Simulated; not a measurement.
## Resistivity from frozen vibrations: Mo(100) with 4 thermally displaced layers, 2x2

Aim: the resistivity of Mo at 80 K from frozen thermal displacements between perfect leads.

Program: an electronic-structure code. Level of theory: plane-wave DFT, PBE, PAW files; ballistic transport by layer matching (Landauer), zero bias; PAW set soft_1. Results are calculated unless marked as measured.

## Step 1: Set-up

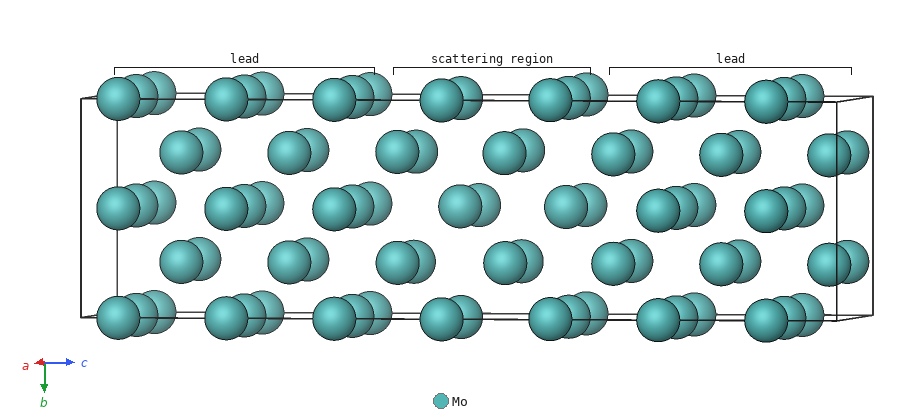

The starting structure, seen from the side, with the c axis across the page (molybdenum teal). Some periodic images of atoms are drawn too.

The cell holds 56 atoms: 56 Mo. Cell: a = 6.294 Å, b = 6.294 Å, c = 22.029 Å, α = 90.0°, β = 90.0°, γ = 90.0°. It derives from Mo. Regions: lead, 40 atoms (40 Mo); scattering region, 16 atoms (16 Mo). The structure is stacked along c, and the current runs across the ab planes.

## Step 2: With 4 displaced layers

Each atom of 4 layers is moved at random, by amounts drawn from a normal law 0.0319 Å wide in each direction from the Debye model (450 K) at 80 K. The layers about the cell's end stay perfect and serve as the lead. Disorder leaves little or no symmetry, which makes such runs dear. Energies from -0.05 to 0.05 eV in steps of 0.05 eV are too few for the program's thermal sum, so it prints no conductance; for a metal the transmission near the Fermi level serves, at a fraction of the cost.

Input file input.yaml:

```yaml
crystal:
  lattice:
    - [6.294, 0.0, 0.0]
    - [0.0, 6.294, 0.0]
    - [0.0, 0.0, 22.029]
  atoms:
    - { symbol: Mo, position: [0.0, 0.0, 0.0357142857] }
    - { symbol: Mo, position: [0.0, 0.5, 0.0357142857] }
    - { symbol: Mo, position: [0.5, 0.0, 0.0357142857] }
    - { symbol: Mo, position: [0.5, 0.5, 0.0357142857] }
    - { symbol: Mo, position: [0.25, 0.25, 0.1071428571] }
    - { symbol: Mo, position: [0.25, 0.75, 0.1071428571] }
    - { symbol: Mo, position: [0.75, 0.25, 0.1071428571] }
    - { symbol: Mo, position: [0.75, 0.75, 0.1071428571] }
    - { symbol: Mo, position: [0.0, 0.0, 0.1785714286] }
    - { symbol: Mo, position: [0.0, 0.5, 0.1785714286] }
    - { symbol: Mo, position: [0.5, 0.0, 0.1785714286] }
    - { symbol: Mo, position: [0.5, 0.5, 0.1785714286] }
    - { symbol: Mo, position: [0.25, 0.25, 0.25] }
    - { symbol: Mo, position: [0.25, 0.75, 0.25] }
    - { symbol: Mo, position: [0.75, 0.25, 0.25] }
    - { symbol: Mo, position: [0.75, 0.75, 0.25] }
    - { symbol: Mo, position: [0.0, 0.0, 0.3214285714] }
    - { symbol: Mo, position: [0.0, 0.5, 0.3214285714] }
    - { symbol: Mo, position: [0.5, 0.0, 0.3214285714] }
    - { symbol: Mo, position: [0.5, 0.5, 0.3214285714] }
    - { symbol: Mo, position: [0.2499654394, 0.2552961049, 0.3939297984] }
    - { symbol: Mo, position: [0.2536650331, 0.7581950615, 0.3911133876] }
    - { symbol: Mo, position: [0.7468260352, 0.2433141368, 0.3927012864] }
    - { symbol: Mo, position: [0.7550562453, 0.7498888887, 0.3935743986] }
    - { symbol: Mo, position: [0.9903267255, 0.000744513, 0.4629738845] }
    - { symbol: Mo, position: [0.0089879164, 0.5044896772, 0.4656588817] }
    - { symbol: Mo, position: [0.499707109, 0.0031026179, 0.4652373062] }
    - { symbol: Mo, position: [0.49825646, 0.4974820519, 0.4641197035] }
    - { symbol: Mo, position: [0.2469348966, 0.2469911542, 0.5353044031] }
    - { symbol: Mo, position: [0.2463123821, 0.7538795377, 0.5334056589] }
    - { symbol: Mo, position: [0.7541692868, 0.2468330671, 0.5349246219] }
    - { symbol: Mo, position: [0.7431613306, 0.7492697737, 0.5353560607] }
    - { symbol: Mo, position: [0.000969246, 0.9972977653, 0.6072784689] }
    - { symbol: Mo, position: [0.0092121977, 0.5020705627, 0.6063130548] }
    - { symbol: Mo, position: [0.5048251214, 0.9993479437, 0.6080018549] }
    - { symbol: Mo, position: [0.5031020365, 0.4980202281, 0.6043508318] }
    - { symbol: Mo, position: [0.25, 0.25, 0.6785714286] }
    - { symbol: Mo, position: [0.25, 0.75, 0.6785714286] }
    - { symbol: Mo, position: [0.75, 0.25, 0.6785714286] }
    - { symbol: Mo, position: [0.75, 0.75, 0.6785714286] }
    - { symbol: Mo, position: [0.0, 0.0, 0.75] }
    - { symbol: Mo, position: [0.0, 0.5, 0.75] }
    - { symbol: Mo, position: [0.5, 0.0, 0.75] }
    - { symbol: Mo, position: [0.5, 0.5, 0.75] }
    - { symbol: Mo, position: [0.25, 0.25, 0.8214285714] }
    - { symbol: Mo, position: [0.25, 0.75, 0.8214285714] }
    - { symbol: Mo, position: [0.75, 0.25, 0.8214285714] }
    - { symbol: Mo, position: [0.75, 0.75, 0.8214285714] }
    - { symbol: Mo, position: [0.0, 0.0, 0.8928571429] }
    - { symbol: Mo, position: [0.0, 0.5, 0.8928571429] }
    - { symbol: Mo, position: [0.5, 0.0, 0.8928571429] }
    - { symbol: Mo, position: [0.5, 0.5, 0.8928571429] }
    - { symbol: Mo, position: [0.25, 0.25, 0.9642857143] }
    - { symbol: Mo, position: [0.25, 0.75, 0.9642857143] }
    - { symbol: Mo, position: [0.75, 0.25, 0.9642857143] }
    - { symbol: Mo, position: [0.75, 0.75, 0.9642857143] }
kpoints:
  mp_grid: { grid: [4, 4, 1] }
hamiltonian:
  xc: pbe
  pseudopotentials: { kind: paw, paw: { folder: soft_1 } }
scf:
  occupations: { method: fermi_dirac, width: 0.1 }
output:
  transmission: { leads: [[0, 4]], kmesh: [8, 8], e_range: [-0.05, 0.05], de: 0.05 }
  write_potential: true
  write_density: true
  volumetric_format: npy
  elf: true
```

Launch:

```console
$ dft run input.yaml --threads 4 --pin off --max-ram 15360MiB --backend cpu --events-out ev --progress --plain --runs-dir out
```

Numbers of over 12 decimals in the logs are rounded to 6 here.

The log of the run:

```text
Engine: dft, aarch64-unknown-linux-gnu
Pseudopotentials: kind: paw
Pseudopotential: Mo, paw, valence charge 14, recommended cutoff 420 eV (normal), soft_1/Mo.paw
Functional definition: PBE
  parameter kappa = 0.804
  parameter beta = 0.066725
  exchange = pbe_x(kappa = kappa, mu = beta*pi^2/3)
  correlation = pbe_c(beta = beta)
Crystal: 56 atoms, lattice volume = 872.666 Å³
Basis set: ecut = 420 eV, 17109 PW (Γ)
Bands: 471, of which v1, the nominal top of the filled ones, is band 392 counted from 1 (391 counted from 0)
Symmetry: 1 space group operations
Space group: P1 (ITA 1), of the structure as read, at distance tolerance 9.6e-5 Å
k-points: 10 of 16 (time reversal used)
Non-local potential: Mo, projectors of the file, l = 0: 3, l = 1: 2, l = 2: 2, l = 3: 1
PAW form: soft (Blöchl's): semilocal exchange-correlation on the pseudo side does not see the compensation charge
PAW one-centre angular grid: Mo, 590 points (default); XC on 64 Gauss nodes
Initial density: superposition of atomic densities (chi_scale 0.1, normalization cell)
Initial wavefunctions: pseudopotential atomic-orbital guess
Functional: x = pbe(κ = 0.804, μ = 0.219515), c = pbe(β = 0.066725)
SCF iter   1: F=—  HF=-277573.605213 eV  |F-HF|=—  |Δ(HF+E_count)|=         —  Δρ=1.06e-1  dr2=9.88e1  ethr=3.10e-3  ⟨swp⟩=4.2  Hψ=16594  notcnv=0
preconditioner: auto → Kerker (q_TF=auto, 2.680 Å⁻¹)  [metal: Δε(μ)=0.063 eV  Ē_g=4.671 eV  σ=0.100 eV  W_gap=0.15  n_scr=286 (ndim 8)  ℏωp=23.0 eV  f_vac=0.000  D(μ)=36.86/eV (n_scr^D=302)]
SCF iter   2: F=—  HF=-277548.074426 eV  |F-HF|=—  |Δ(HF+E_count)|=    2.55e1  Δρ=5.92e-2  dr2=2.87e1  ethr=3.10e-3  ⟨swp⟩=2.0  Hψ=9364  notcnv=0
SCF iter   3: F=—  HF=-277539.061258 eV  |F-HF|=—  |Δ(HF+E_count)|=    9.01e0  Δρ=8.00e-3  dr2=2.19e-1  ethr=3.10e-3  ⟨swp⟩=2.2  Hψ=8628  notcnv=0
SCF iter   4: F=—  HF=-277539.118661 eV  |F-HF|=—  |Δ(HF+E_count)|=   5.74e-2  Δρ=9.17e-4  dr2=5.98e-3  ethr=2.80e-5  ⟨swp⟩=2.9  Hψ=8797  notcnv=0
SCF iter   5: F=—  HF=-277539.119022 eV  |F-HF|=—  |Δ(HF+E_count)|=   3.61e-4  Δρ=1.54e-4  dr2=7.35e-5  ethr=7.62e-7  ⟨swp⟩=2.0  Hψ=8075  notcnv=0
SCF iter   6: F=—  HF=-277539.118042 eV  |F-HF|=—  |Δ(HF+E_count)|=   9.80e-4  Δρ=2.40e-5  dr2=2.46e-6  ethr=9.38e-9  ⟨swp⟩=2.0  Hψ=8806  notcnv=0
SCF iter   7: F=—  HF=-277539.118042 eV  |F-HF|=—  |Δ(HF+E_count)|=   1.93e-7  Δρ=3.90e-6  dr2=1.05e-7  ethr=1.28e-11  ⟨swp⟩=7.5  Hψ=15322  notcnv=0
SCF iter   8: F=-277539.118042 eV  HF=-277539.118042 eV  |F-HF|=4.13e-9  |Δ(HF+E_count)|=   2.91e-9  Δρ=7.17e-7  dr2=6.64e-9  ethr=1.28e-11  ⟨swp⟩=2.0  Hψ=8674  notcnv=0
SCF 1 converged in 8 iterations: F = -277539.118042 eV  dr2 = 6.64e-9
  greatest PAW one-centre occupation: 0.999 electrons in one spin orbital (limit 2), on the Mo atom at site 24 (counted from 0), in its partial waves of l = 0
transmission: 144 of 1428 steps passed
transmission: 288 of 1428 steps passed
[...]
transmission: 1428 of 1428 steps passed
SCF converged after 8 iterations
Free energy (F): -277539.118042 eV
Harris-Foulkes:  -277539.118042 eV  (|F-HF|=4.13e-9)
Internal energy: -277537.683636 eV  (E = F + TS)
E sigma→0 (E₀):  -277538.400839 eV
Entropy (-TS):   -1.434406 eV (-25.614 meV/atom)
Fermi energy:    21.186611 eV
--- Per-component energies (eV) ---
  E_band       = -3032.167352
  E_kinetic    = 23664.181299
  E_local      = -43031.113132  (includes V_loc(G=0)·N_el)
  E_nonlocal   = 8292.847962
  E_hartree    = 14655.250381
  E_xc         = -9881.644651
  E_vxc        = -12321.035154  (∫ρ·V_xc dr)
  E_paw        = -179861.950589  (= ΣΔE_a)
  E_vpaw       = -8947.549404  (= ΣTr[D̂ρ^β])
  E_aug_tail   = 0.002635  (compensation charges beyond the density's cutoff)
  E_ewald      = -91375.257543
  E_smearing   = -1.434406  (= −TS)
  E_closure    = 0.000000  (closes the sum)
  Σ components = -277539.118042   (vs F -277539.118042, Δ=0.00e0)
--- Band table (eV; the first three rows and the last of 10) ---
  k-point 0: bands = [... 388 lower, 21.1513, 21.1666, 21.1730, 21.1747, 21.1816, 21.1873, 21.2049, 21.2295, ... 75 higher]
  k-point 1: bands = [... 388 lower, 21.1824, 21.1854, 21.1950, 21.2530, 21.2668, 21.2804, 21.2953, 21.3102, ... 75 higher]
  k-point 2: bands = [... 388 lower, 21.2020, 21.2337, 21.2603, 21.2712, 21.2814, 21.3033, 21.3530, 21.3546, ... 75 higher]
  k-point 9: bands = [... 388 lower, 20.3514, 20.3662, 20.3968, 20.4124, 21.4523, 21.4626, 21.4649, 21.4845, ... 75 higher]
--- Transmission ---
  basis      : 349 plane waves across, 42 finite elements along
  points     : 34, standing for a mesh of 8 x 8
  energies   : 3 from -0.050000 to 0.050000 eV about the Fermi level, 0.050000 eV apart; the leads are filled to 0.000000 eV, and channels, transmission and decay are at 0.000000 eV
  crystal 0  : Mo4, at the sites [0, 4], period 1.5735 Å, over 15.73 Å; its Hamiltonian steps by up to 0.7 meV
    offset         : up to 0.0000 Å between an atom of the period and one for which it stands
    channels       : 6.781250e0 a spin
    conductance    : none, the energies end too early or step too widely for 300 K: set another output.transmission.e_range or a lower de, or, where they end at an eighth of basis.ecutwfc, a higher one
    slowest decay  : 0.0513 /Å at (0.5000, 0.3750)
  junction   : crystal 0 to crystal 0, 0.70 to 21.15 Å
    transmission   : 6.570890e0 a spin
    conductance    : none, the energies end too early or step too widely for 300 K: set another output.transmission.e_range or a lower de, or, where they end at an eighth of basis.ecutwfc, a higher one
```

It took 15 min on 4 threads of Arm Neoverse V1, shared host; peak memory 7.7 GiB.

In the SCF lines HF is the Harris–Foulkes energy and dr2 the Hartree energy of the density residual, in eV; the loop may stop once dr2 is under the threshold and the program's other checks hold. Hψ counts applications of the Hamiltonian.

Numbers from this step:

- free energy: -277539.1180 eV
- energy at zero smearing: -277538.4008 eV
- Fermi energy: 21.19 eV
- cell area: 39.61 Å²
- transmission per spin nearest the Fermi level: 6.571
- open channels per spin nearest the Fermi level: 6.781
- step of the lead's potential: 0.7 meV

Per spin. Table of transmission, zone mean by energy, zero at the Fermi level:

```tsv
energy (eV)	transmission, zone mean
-0.0500	6.35
0.0000	6.57
0.0500	6.60
```

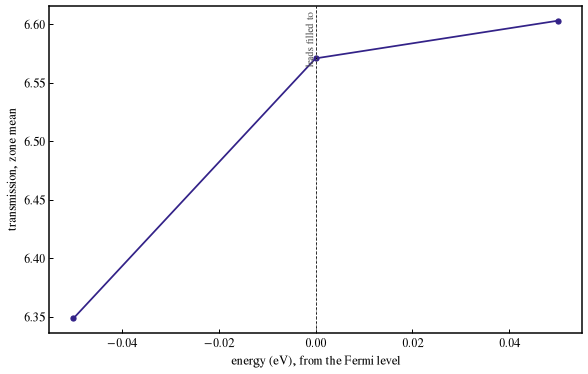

Transmission, zone mean, plotted against energy.

Per spin. The open channels, zone mean, lead by energy, zero at the Fermi level:

```tsv
energy (eV)	open channels, zone mean, lead
-0.0500	6.59
0.0000	6.78
0.0500	6.88
```

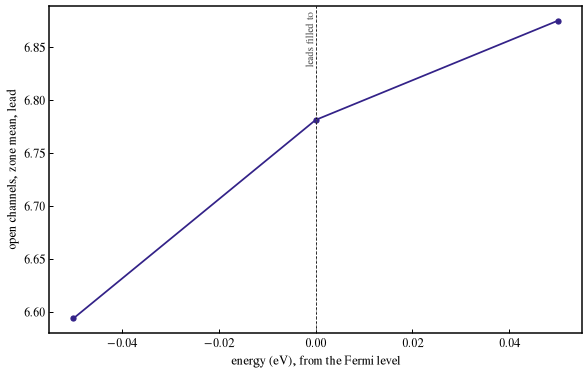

Open channels, zone mean, lead against energy.

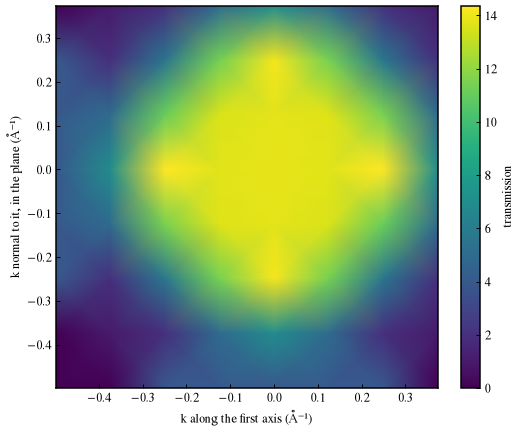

Transmission over k1 and k2. At 0.0000 eV from the Fermi level.

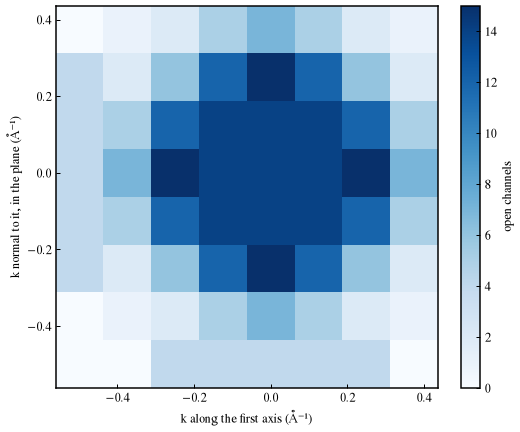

Open channels over k1 and k2. At 0.0000 eV from the Fermi level.

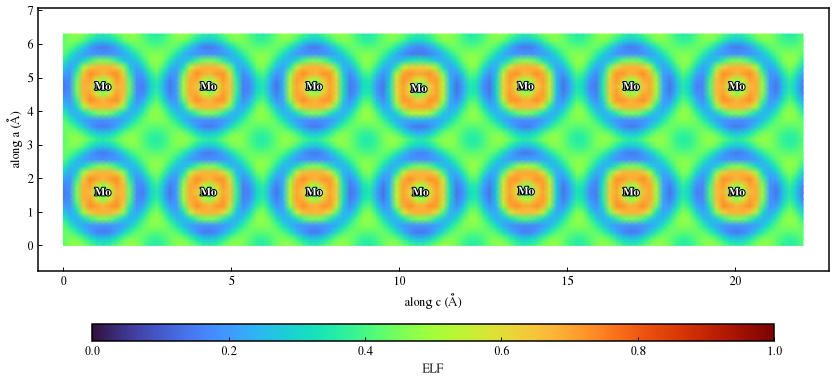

ELF in the ca plane at fractional y = 0.000, with atoms of Mo within 0.2 Å of it. It is the smooth field of the valence electrons, not physical close to the nuclei. The map starts off the cell's origin, so that atoms lie inside it.

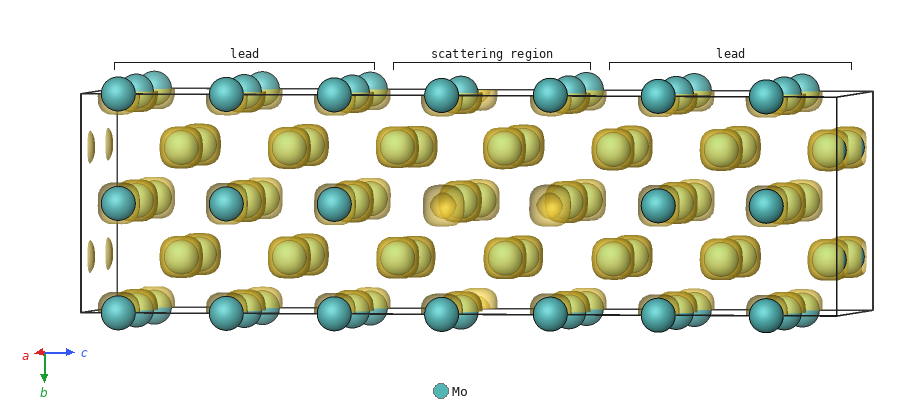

Surface of ELF = 0.67.

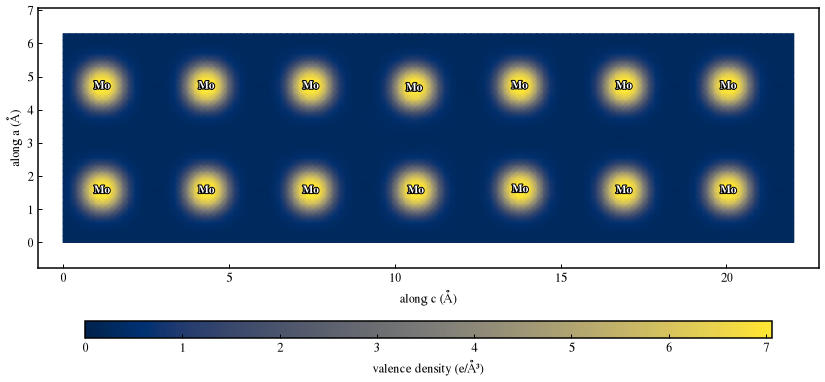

Valence density in the ca plane at fractional y = 0.000, with atoms of Mo within 0.2 Å of it. It is the smooth field of the valence electrons, not physical close to the nuclei. The map starts off the cell's origin, so that atoms lie inside it.

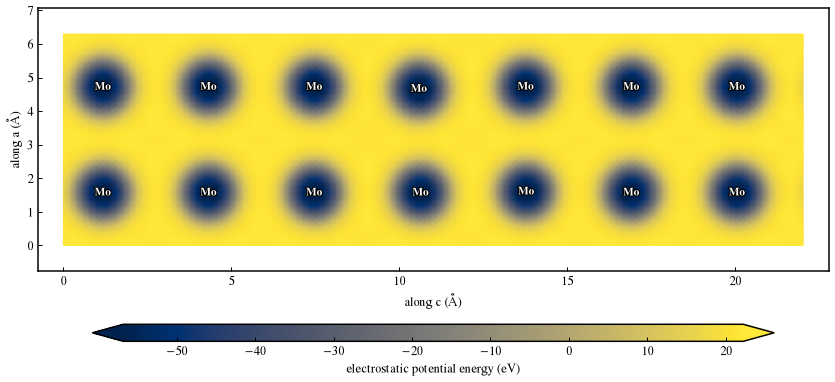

Electrostatic potential energy in the ca plane at fractional y = 0.000, with atoms of Mo within 0.2 Å of it. With pseudopotentials it is smooth inside the atoms' cores, unlike the true potential. The map starts off the cell's origin, so that atoms lie inside it.

Over the solved energies the transmission per spin lies between 6.35 and 6.60, out of 6.75 channels of the lead on average (up to 6.88).

(Continued in part 2 of 2.)

[Logs are printed without paths, hosts, clocks, repeated set-up lines and the standing remarks that a program may print on its own settings, such as how far it seeks lower states.]

[Hosts, paths, dates, database ids (printed as entryN), source tags and the programs' standing remarks are cut or masked in the printed files.]
